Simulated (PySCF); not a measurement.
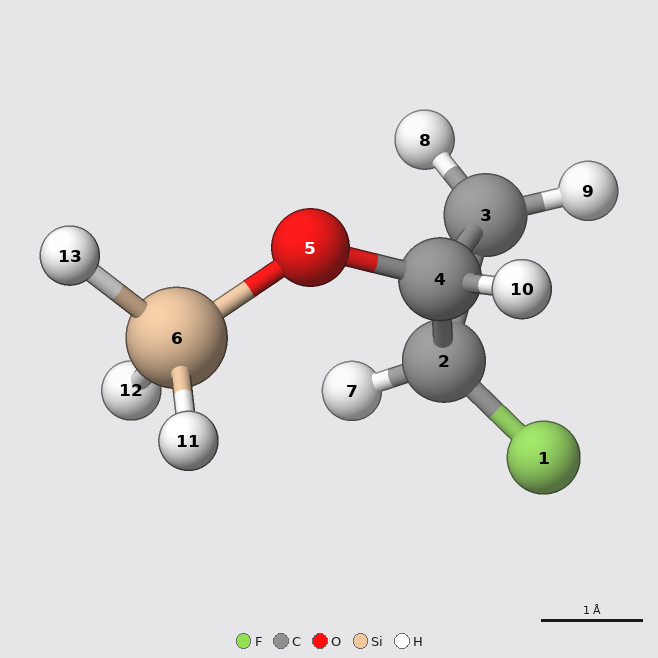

Orthographic view with a scale bar. Geometry: a frame of a GFN2-xTB molecular-dynamics simulation, not a minimum.

Reconstruct the coordinates (Å) as seen: x to the right, y up, z towards the viewer, origin at the mean of the atomic positions.

```xyz
13
C3H7FOSi
F    1.83  -1.49  -1.02
C    0.84  -0.53  -0.96
C    1.25   0.92  -0.95
C    0.80   0.28   0.34
O   -0.49   0.59   0.80
Si  -1.82  -0.30   1.04
H   -0.08  -0.83  -1.37
H    0.64   1.67  -1.44
H    2.27   1.16  -1.06
H    1.61   0.18   1.12
H   -1.70  -1.33   2.07
H   -2.27  -0.83  -0.21
H   -2.88   0.51   1.64
```

Time and hardware: the PBE0/pcSseg-1 NMR shielding run behind this (13 atoms in its input) took 34 s on one thread (processor not recorded).
